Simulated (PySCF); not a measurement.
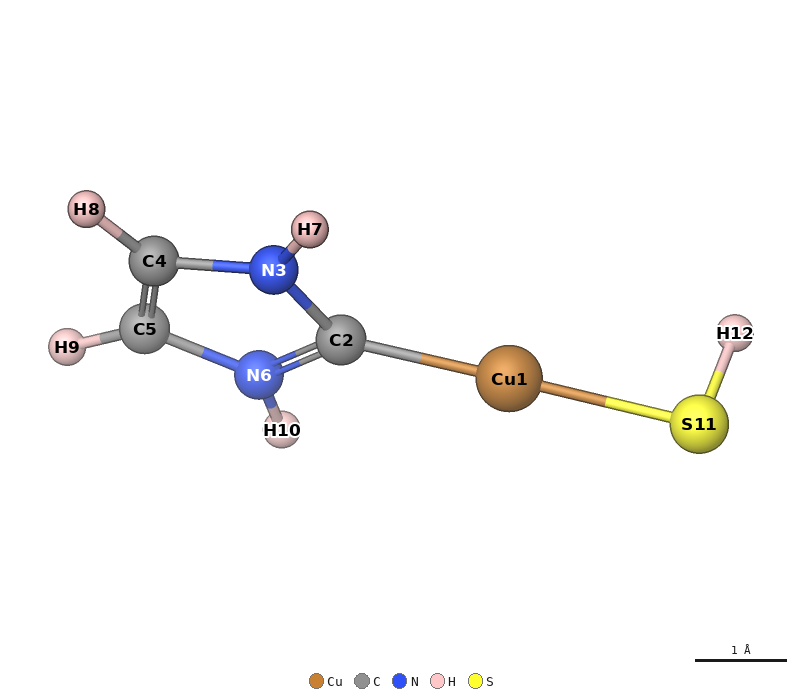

Orthographic view. Distant atoms are faded towards the background colour. Charge 0, singlet. Computed geometry: PBE0-D3(BJ)/def2-SVP optimisation. No frequency run is at hand to confirm it as a minimum.

Write a Z-matrix (Å, degrees) in the order of the atom numbers, with these reference atoms: 2 to 1; 3 to 2, 1; 4 to 3, 2, 1; 5 to 4, 3, 2; 6 to 2, 3, 4; 7 to 3, 2, 6; 8 to 4, 5, 6; 9 to 5, 4, 8; 10 to 6, 2, 3; 11 to 1, 3, 7; 12 to 11, 1, 3.

```
Cu 
C    1   1.903
N    2   1.353   1   128.3
C    3   1.377   2   112.9   1   180.0
C    4   1.359   3   105.8   2     0.0
N    2   1.352   3   102.5   4    -0.1
H    3   1.012   2   122.0   6   179.9
H    4   1.086   5   130.9   6  -179.6
H    5   1.086   4   130.9   8     0.4
H    6   1.012   2   122.0   3  -179.8
S    1   2.161   3   158.0   7     3.0
H   11   1.354   1    93.1   3   -97.5
```

Run time: the PBE0-D3(BJ)/def2-SVP geometry optimisation behind this (12 atoms in its input) took 4.5 min (wall time) on one thread of Intel Xeon at 2.5 GHz, with a peak memory of 0.57 GiB. The host was shared with other jobs.
